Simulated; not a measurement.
# Calculations on CH₇BFN

Part 1: Relaxation

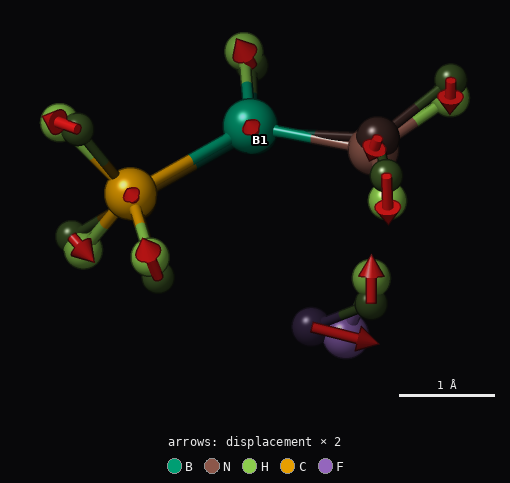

A relaxation of CH₇BFN. The starting structure is drawn faded, the final one solid; red arrows show the displacements, magnified 2 times. The two geometries are superimposed by the best rigid fit.

The picture is a ball-and-stick view, seen from a free direction.

The run was meant to prepare an end point of a later path (reaction) calculation, from a guessed geometry; whether the relaxed structure still is that end point isn't judged here.

Method: RKS r2SCAN-D4/cc-pVDZ. (no spin polarisation; force threshold 0.03 eV/Å; at most 50 steps)

Q: Describe the change and its energy.

A: The energy falls by 4.26 kcal/mol in 10 accepted moves (11 points after the start). The largest force component goes from 2.1 to 0.014 eV/Å. The line search rejected the trial step at point 3 of the run, counted from 0. The largest move after the best rigid fit is that of the F atom, 0.37 Å. Largest moves by element: F 0.37 Å, H 0.33 Å, N 0.18 Å, B 0.11 Å, C 0.10 Å. Near-neighbour distances that change, for instance: B–N 1.483 → 1.417 Å, F–H 0.928 → 0.945 Å, C–H 1.100 → 1.104 Å. Among the angles between lasting bonds that change: B–C–H 112.0° → 109.8°. Among other motions, groups turn about B–C by about 25°. Cost: 32 s on 2 threads of Arm Neoverse V1 (shared host), peak memory 0.16 GiB.

Limits of the set-up: the start holds two separate molecules, 2.3 Å apart at their closest, whose relative position is a soft coordinate.

Part 2: Relaxation

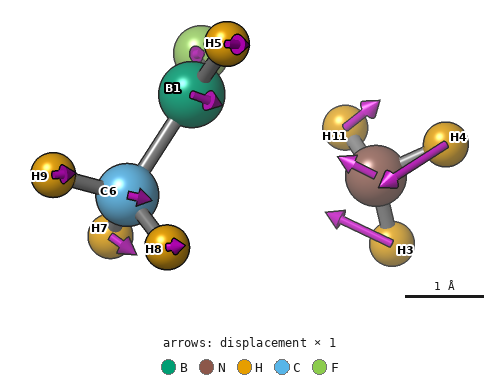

This is a relaxation of CH7BFN. The starting structure is drawn; purple arrows show the displacements, at their true length. The two geometries are superimposed by the best rigid fit.

A ball-and-stick model, seen at a tilt.

The run was meant to prepare an end point of a later path (reaction) calculation, from a guessed geometry; whether the relaxed structure still is that end point isn't judged here.

All numbers below come from RKS r2SCAN-D4/cc-pVDZ. Set-up: no spin polarisation; force threshold 0.03 eV/Å; at most 50 steps.

Q: Atoms of which element are displaced furthest, and by how much?

A: Hydrogen: up to 1.19 Å, against 0.58 Å for nitrogen.

Q: What happened in the run?

A: The largest move after the best rigid fit is that of an H atom, 1.19 Å. Largest moves by element: H 1.19 Å, N 0.58 Å, B 0.52 Å, C 0.35 Å, F 0.28 Å. Among the contacts that change: B–N 2.739 → 1.682 Å, B–F 1.342 → 1.417 Å, B–C 1.560 → 1.600 Å, B–H 1.212 → 1.232 Å. New bonds form, among them: B–N (2.74 → 1.68 Å). Among the angles between lasting bonds that change: H–B–C 123.6° → 116.5°, C–B–F 120.0° → 114.2°, B–C–H 110.2° → 113.6°. Over 11 accepted moves (12 points after the start) the energy falls by 0.707 eV. The largest force component goes from 0.72 to 0.02 eV/Å. The line search rejected the trial step at point 5 of the run, counted from 0. The run took 35 s on 2 threads of Arm Neoverse V1 (shared host), peak memory 0.16 GiB.

Part 3: Path

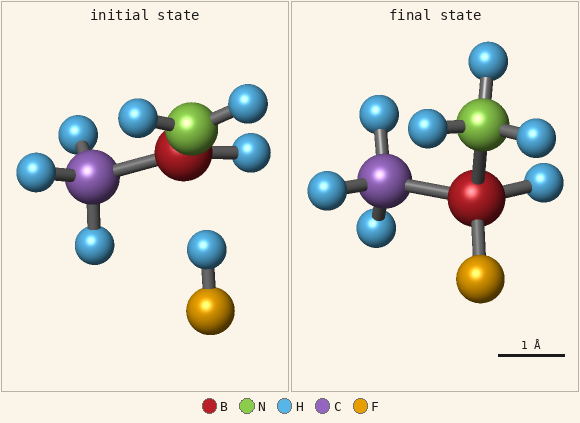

The two relaxed end points of a path for CH7BFN. A ball-and-stick model, seen from a free direction.

The calculation used an electronic-structure code, RKS r2SCAN-D4/cc-pVDZ.

Run with 7 movable images; climbing image; force threshold 0.03 eV/Å; iteration limit 60.

Start:
```xyz
11

B    -0.1102    0.2969    0.2437
N    -0.1011    0.0333    1.6358
H    -0.9567   -0.1342    2.1591
H     0.6881    0.2669    2.2298
H     0.9407    0.6437   -0.2408
C    -1.4110    0.1296   -0.6064
H    -2.3016   -0.1697   -0.0297
H    -1.6440    1.0691   -1.1385
H    -1.2463   -0.6239   -1.3966
F     0.4727   -2.4454    0.5251
H     0.3103   -1.6851    1.0615
```

End:
```xyz
11

B    -0.0006   -0.5584   -0.0003
N     0.0004   -0.2343    1.6497
H    -0.8654   -0.5689    2.0834
H     0.0900    0.7635    1.8518
H     1.0533   -0.0438   -0.3765
C    -1.3509    0.0655   -0.5890
H    -2.2578   -0.3841   -0.1387
H    -1.4233    1.1617   -0.4633
H    -1.4174   -0.1247   -1.6740
F     0.0342   -1.9751   -0.0028
H     0.7784   -0.7203    2.1027
```

What barrier does the band find between them, and by what path?

The highest point, image 3, lies 8.0 kcal/mol above the start and 27.0 kcal/mol above the end; the end is at −19.0 kcal/mol relative to the start. Breaking: F10–H11 (0.94 → 1.10 at the top → 2.56 Å). Forming: B1–F10 (2.82 → 1.85 at the top → 1.42 Å), N2–H11 (1.86 → 1.37 at the top → 1.02 Å). The band is converged.

Energies of the converged images:

```
image  path (Å)  E (kcal/mol)
    0      0.00           0.0
    1      0.46           0.2
    2      0.93           2.3
    3      1.39           8.0
    4      1.88          -8.3
    5      2.36         -17.3
    6      2.85         -18.0
    7      3.33         -18.7
    8      3.82         -19.0
```

The geometry at the top of the path:

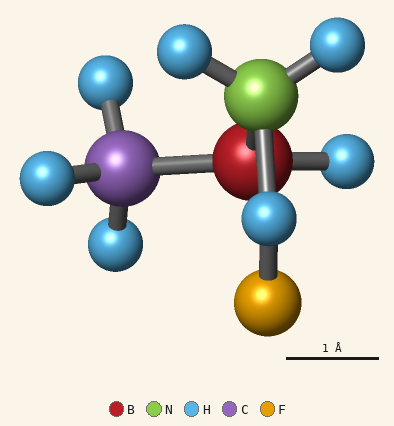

Cost: 2.8 min on 2 threads of Arm Neoverse V1 (shared host), peak memory 0.14 GiB.
